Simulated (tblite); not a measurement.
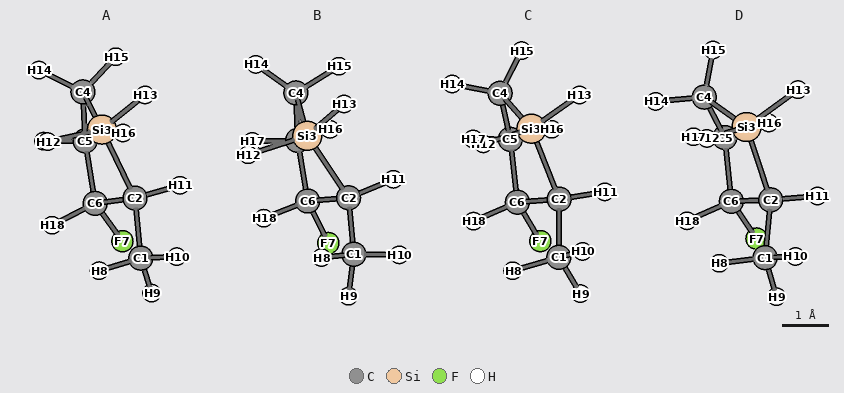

4 geometries from one relaxation of C$_{5}$H$_{11}$FSi, in shuffled order. Style: ball-and-stick. Shown from a free direction.

The calculation used GFN2-xTB geometry optimisation, gas phase in tblite 0.8.0. 

### Order the frames from highest to lowest energy.

B, A, C, D. They are steps 0, 29, 52, 110, at +0.679 eV, +0.122 eV, +0.048 eV relative to the last. After 110 geometry steps the energy has fallen by 0.679 eV. The largest moves after the best rigid fit, 1.12 Å, are those of H12 and H15. Largest moves by element: H 1.12 Å, Si 0.43 Å, C 0.33 Å, F 0.19 Å. Among the contacts that change: C4–C5 1.482 → 1.529 Å, C5–C6 1.481 → 1.525 Å, C4–H15 1.130 → 1.088 Å, C2–Si3 1.878 → 1.912 Å. Bond angles that change, for instance: Si3–C4–H15 104.5° → 114.4°, Si3–C2–C6 96.6° → 103.4°, C5–C4–H14 116.4° → 109.7°. Groups turn about C4–C5 by about 50°, Si3–C4 by about 45°, C1–C2 by about 35°. Cost: 1.1 s on 1 thread of Arm Neoverse N1, with other jobs on the host.
